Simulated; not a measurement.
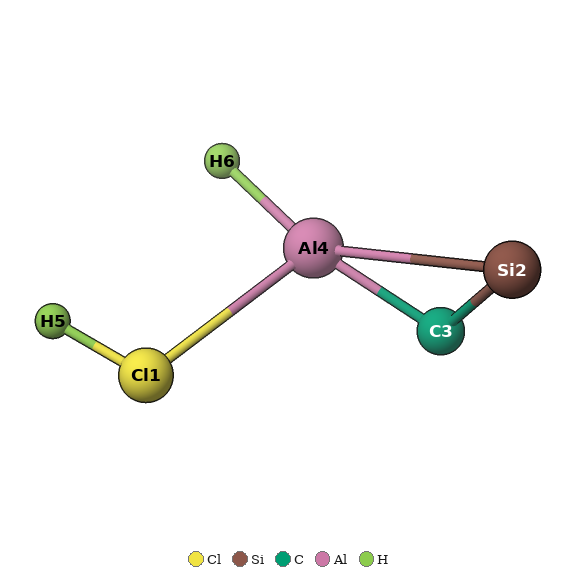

Atoms carry their numbers in the input. The geometry was computed by an optimisation with PBE0-D4/def2-TZVP. No frequency run is at hand to confirm it as a minimum.

Describe the coordination of atom 1.

Answer. Cl1 has 2 neighbours (Al4 at 2.66, H5 at 1.29 Å); the arrangement is bent.

Which bond is the longest?

Answer. Si2–Al4, 2.815 Å.

What is the dihedral angle Si2–C3–Al4–Cl1?

Answer. 103° in size, that is anticlinal.

The PBE0-D4/def2-TZVP run behind this (6 atoms in its input) took 72 s (wall time) on 2 threads of Intel Xeon Platinum 8375C. The host was shared, and the program was a development build.
